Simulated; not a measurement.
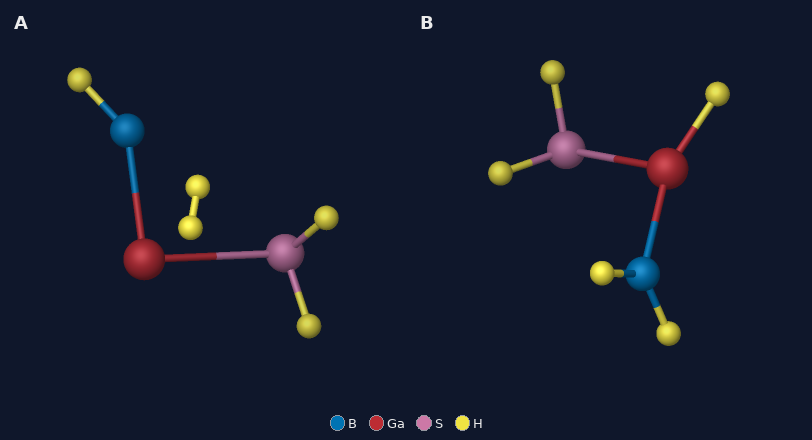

2 stationary structures of one formula. The species has charge +1 and is a spin singlet. Geometries: PBE0-D4/def2-TZVP. Electronic energies: B3LYP-D4/def2-TZVPP, without zero-point energy. No frequency run is at hand to confirm each as a minimum. Each is one conformer, not always the lowest.

Which is lowest in energy, and by how much?

B is lowest (C1); A lies 2.361 eV above it (C1).

Give E(B) − E(A) in eV at these levels too: PBE-D4/def2-TZVPP; RHF-CCSD(T) (frozen core)/def2-TZVPP; B3LYP-D4/def2-TZVPP; r2SCAN-D4/def2-TZVPP; ωB97M-V/def2-TZVPP; PBE0-D4/def2-TZVP; PBE0-D4/def2-TZVPP.

```csv
level,E(B) − E(A) (eV)
PBE-D4/def2-TZVPP,−2.314
RHF-CCSD(T) (frozen core)/def2-TZVPP,−2.465
B3LYP-D4/def2-TZVPP,−2.361
r2SCAN-D4/def2-TZVPP,−2.553
ωB97M-V/def2-TZVPP,−2.543
PBE0-D4/def2-TZVP,−2.563
PBE0-D4/def2-TZVPP,−2.559
```

Timing: 14 timed runs behind this (inputs of 8 atoms) needed 1.1 to 42 s of wall time each (median 2.1 s), on 2 threads of Intel Xeon 6975P-C. The hosts were shared, so the times are rough. The program was a development build.
